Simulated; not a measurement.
C$_{2}$H$_{7}$ClSSi

```
atom    x (Å)    y (Å)    z (Å)
   C  -0.5224   0.1894   1.4506
   C   0.8497   0.4055   0.8280
   S   1.3948  -0.9525  -0.3051
  Si  -0.4379  -0.9257  -2.0501
  Cl   0.2388   1.0485  -2.6866
   H  -0.7782   1.0575   2.0683
   H  -0.5354  -0.6978   2.0940
   H  -1.2952   0.0728   0.6848
   H   1.6339   0.5130   1.5822
   H   0.8691   1.2905   0.1848
   H   1.0077  -1.9885   0.4733
   H   0.5665  -1.7193  -2.8875
```

Level of theory: UKS B3LYP-D4/6-31G*.

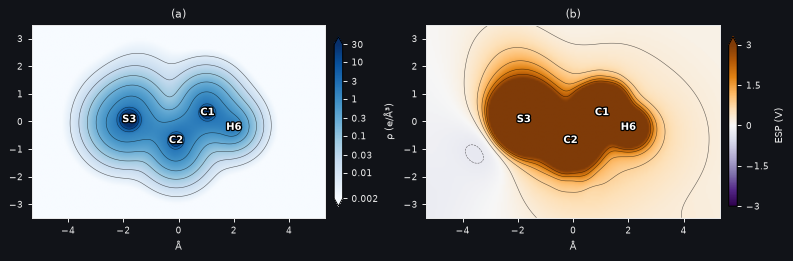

Figure 1. (a) total electron density; (b) electrostatic potential on the plane of atoms C1, C2 and S3.

**What does the map show?**

Atoms in the plane: C, S and H.
C–C (1.52 Å): the density is about 1.7 e/Å³ at the midpoint.
C–S (1.85 Å): ρ at the midpoint is about 1.2 e/Å³.
C–H (1.10 Å): the density is about 1.9 e/Å³ at the midpoint.
In this plane, outside the dense part of the molecule, the potential is most negative (−0.3 V) near S3.

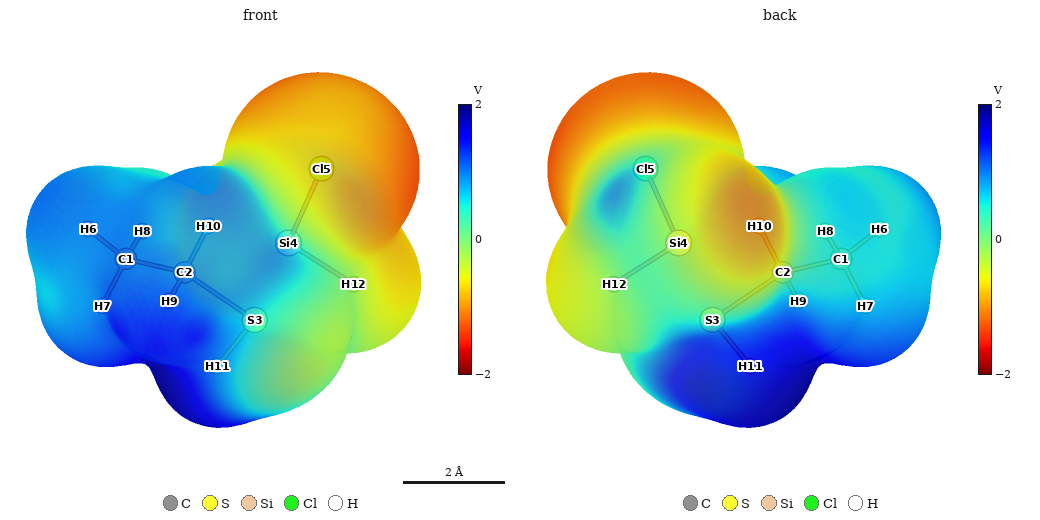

Figure 2. The electrostatic potential painted on the density surface at 0.002 e/bohr³, seen from the front and from behind; red is negative and blue positive.

**Describe the electrostatic potential map.**

The most negative region (about −1.3 V) lies over Cl5, the most positive (about +1.9 V) over H11.

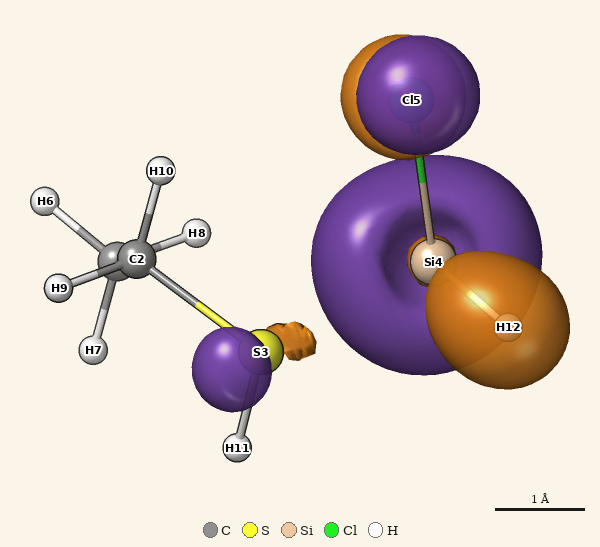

Figure 3. One frontier orbital at ±0.15 Å⁻³ᐟ² (orange and purple are the two phases), seen at a tilt.

**Which orbital is it: HOMO or LUMO?**

The HOMO, at −5.78 eV. Its weight (Hirshfeld) is mainly on Si4 (about 60 %), Cl5 (about 20 %), H12 (about 10 %) and S3 (about 5 %).

The B3LYP-D4/6-31G* relaxation behind this (12 atoms in its input) took 45 s (wall time) on 2 threads of AMD EPYC 9R45 (Zen 5), with a peak memory of 0.41 GiB. Launch command: `dft run input.yaml --threads 2 --pin off --max-ram 3072MiB --backend cpu --events-out ev --progress --plain --runs-dir out`. The host was shared, and the program was a development build.
